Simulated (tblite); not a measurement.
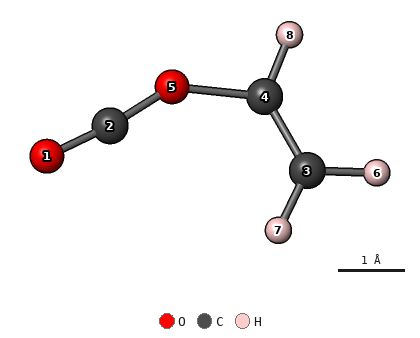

Fig. 1: The structure (ball-and-stick view, seen at a tilt; atoms are numbered from 1 in the order of the input). Bond lengths as drawn: C–C 1.31 Å, C–H 1.08 Å and C–O 1.12 to 1.44 Å.

# Frequency calculation of C3H3O2 (charge +1)

The run: frequency calculation of C3H3O2, charge +1, SMILES C=COC#[O+]. Method and program: GFN2-xTB harmonic vibrations, gas phase (tblite 0.8.0).

The input
```
{"job": {"kind": "ir", "xc": "GFN2-xTB", "basis": "xTB"}, "charge": 1, "multiplicity": 1}
O      2.071001    -1.417010    -0.401011
C      1.184101    -0.886977     0.041588
C     -1.464129     0.516801    -0.776657
C     -0.948425     0.328132     0.413342
O      0.305650    -0.349493     0.619139
H     -2.409102     1.033972    -0.851851
H     -1.014857     0.194271    -1.703069
H     -1.342926     0.623515     1.373874
```

The first line tells a small driver script what to run in tblite; the rest is the geometry in Å.

Launched with:
```bash
OMP_NUM_THREADS=1 python <driver script> task.json out
```

The program's output
```
mode    cm-1     km/mol
  1     101.6      1.34
  2     124.3      3.39
  3     429.4      0.33
  4     521.0     43.97
  5     580.3     25.92
  6     648.4      6.36
  7     701.0     85.67
  8     868.6      0.28
  9     961.5     56.43
 10     987.4     84.73
 11    1164.1      7.09
 12    1315.8     21.10
 13    1367.4     48.33
 14    1644.9     25.75
 15    2510.8   1303.84
 16    3081.3     64.33
 17    3092.7     24.67
 18    3119.1     23.16
ZPE 138.884  H(298)-E 155.398  G(298)-E 64.435 kJ/mol  S 305.09 J/(mol K)
```

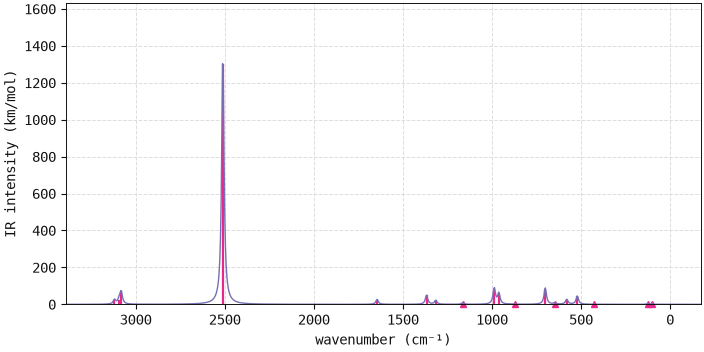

Fig. 2: Harmonic infrared spectrum, unscaled: sticks (degenerate modes added up, dark ones marked on the axis) with a Lorentzian envelope of 16 cm⁻¹ full width, scaled to the tallest stick. 18 modes from 102 to 3119 cm⁻¹, none imaginary. The strongest line is at 2511 cm⁻¹ (1304 km/mol).

Results in brief

- outcome: converged
- total energy: −423.2843 eV
- zero-point energy: 33.1940 kcal/mol
- hardware: 1 CPU thread, shared host
- peak memory: 0.52 GiB

The GFN2-xTB harmonic vibrations run behind this (8 atoms in its input) needed 0.15 s of wall time on one thread of Arm Neoverse V1. The machine was shared, so the time is rough.
